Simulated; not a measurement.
The calculation's input:

```
crystal:
  periodic: [false, false, false]
  atoms:
    - { symbol: Si, position_ang: [-0.697, -0.7372, -0.0541] }
    - { symbol: "N", position_ang: [0.9134, -0.2348, 1.2463] }
    - { symbol: H, position_ang: [0.0575, -1.9606, -0.3483] }
    - { symbol: H, position_ang: [-1.55, -0.4226, 1.0839] }
    - { symbol: O, position_ang: [-2.0289, -0.8686, -1.0345] }
    - { symbol: H, position_ang: [1.0971, 0.7024, 0.3146] }
    - { symbol: As, position_ang: [0.3736, 1.3067, -1.4294] }
    - { symbol: H, position_ang: [0.7287, 0.1828, 2.1484] }
    - { symbol: H, position_ang: [1.7272, -0.8306, 1.3186] }
    - { symbol: H, position_ang: [-1.9758, -1.1258, -1.9502] }
    - { symbol: H, position_ang: [1.6929, 1.6863, -0.7387] }
    - { symbol: H, position_ang: [-0.3387, 2.302, -0.5566] }
magnetization:
  spin_polarized: true
basis:
  gaussian: { orbitals: def2-SVP }
hamiltonian:
  xc: blyp
relax:
  f_tol: 0.15
  max_steps: 25
  restrain:
    - { distance: [0, 6], at: 3.6, k: 30.0 }
    - { distance: [5, 1], at: 2.32, k: 30.0 }
    - { distance: [0, 1], at: 1.82, k: 30.0 }
    - { distance: [5, 6], at: 1.5, k: 30.0 }
output:
  orbitals: {}
```

Command:

```sh
dft run input.yaml --threads 4 --pin off --max-ram 5120MiB --backend cpu --events-out ev --progress --plain --runs-dir out
```

The fields are those of the run's last geometry, not of the input's.

Not at a stationary point (largest force 1.1 eV/Å).

Method: UKS BLYP/def2-SVP.

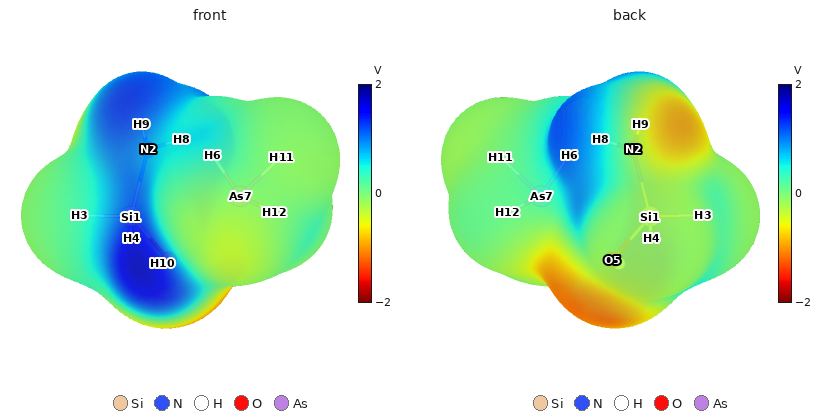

H5NOSi···AsH3. The electrostatic potential painted on the density surface at 0.001 e/bohr³, seen from the front and from behind; the colour scale runs from red (negative) to blue (positive).

**Describe the electrostatic potential map.**

The most negative region (about −1.2 V) lies over O5, the most positive (about +1.7 V) over H10. O5 is a likely acceptor of a hydrogen bond.

The BLYP/def2-SVP relaxation behind this (12 atoms in its input) needed 53 s of wall time on 4 threads of Arm Neoverse N1, with a peak memory of 0.22 GiB. The host was shared with other jobs. The program was a development build.
